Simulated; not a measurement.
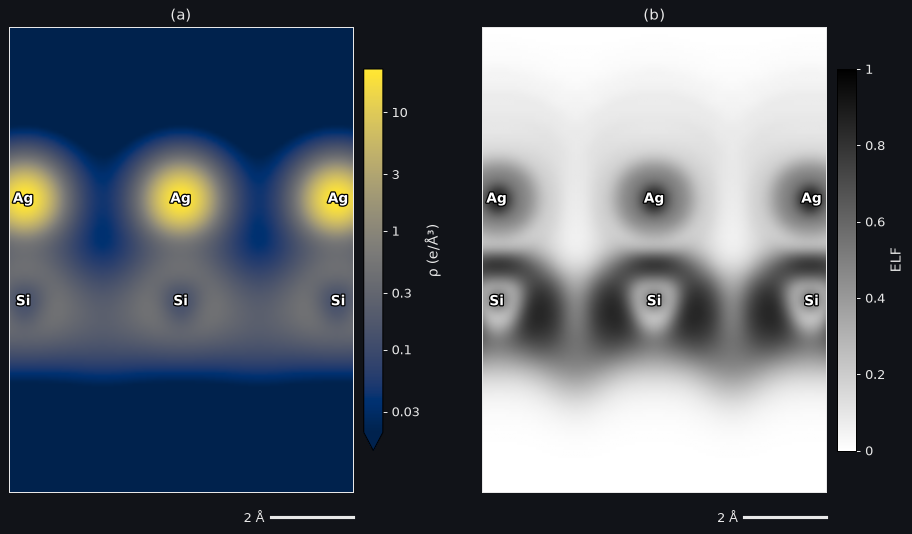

*Si$_{2}$Ag (slab). (a) valence charge density (pseudo); (b) ELF on the (100) plane of the calculation cell, a cut from vacuum to vacuum.*

A point of a scan over the structure, not its minimum; not relaxed (largest force 0.5 eV/Å); PAW files of the earlier set (soft_1); spin-polarised.

These are results of DFT PBE+D3(BJ), scalar-relativistic, plane waves, PAW, not measurements.

The density is the valence pseudo-density of a PAW calculation; it isn't the true density close to the nuclei.

Read the bonding off the picture.

The plane passes through Si and Ag nuclei. Si–Ag (2.50 Å): ρ is about 0.43 e/Å³ halfway; the ELF peaks at about 0.80 in the valence shell of Si, 0.9 Å from its nucleus, and is about 0.40 at the midpoint. The density dies away to nearly zero in the vacuum. The features right at Ag lie inside the PAW spheres, where the map follows smoothed inner orbitals and isn't to be read closely.

Does the calculation make it a metal, or give it a gap?

It is metallic or semimetallic at this level of theory: no gap opens.

Timing: the PBE+D3(BJ) single point behind this (3 atoms in its input) needed 31 s of wall time on one thread of Arm Neoverse V1, with a peak memory of 0.42 GiB. The command was `dft run input.yaml --threads 1 --pin off --max-ram 3072MiB --backend cpu --events-out ev --progress --plain --runs-dir out`. The host was shared with other jobs. The program was a development build.
